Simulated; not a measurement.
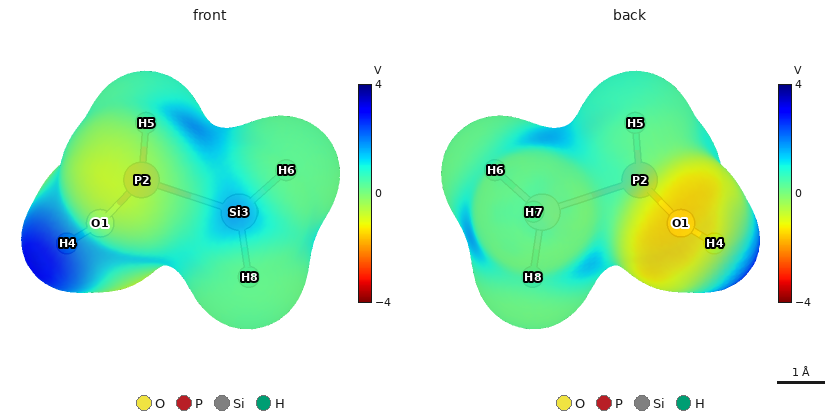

The picture shows: H₅OPSi. The molecular electrostatic potential painted on the density surface at 0.004 e/bohr³, seen from the front and from behind; red is negative and blue positive.

These are results of an electronic-structure code, RKS BLYP/def2-SVP, not measurements.

```xyz
8

O    -1.1141    0.2839   -1.5329
P    -0.4296    1.1634   -0.2245
Si    0.5636   -0.6226    0.8487
H    -2.0436    0.5747   -1.6128
H     0.8088    1.5723   -0.8541
H     1.5087   -0.0901    1.8906
H     1.3093   -1.5182   -0.0972
H    -0.5111   -1.4208    1.5263
```

**Which sites attract a positive test charge, and which a negative one?**

A positive charge is drawn to the negative regions and a negative charge to the positive ones. The most negative region (about −1.5 V) lies over O1, the most positive (about +3.1 V) over H4. O1 is a likely acceptor of a hydrogen bond.

The BLYP/def2-SVP relaxation behind this (8 atoms in its input) needed 35 s of wall time on one thread of Intel Xeon Platinum 8259CL (Skylake/Cascade Lake). The host was shared with other jobs. The program was a development build.
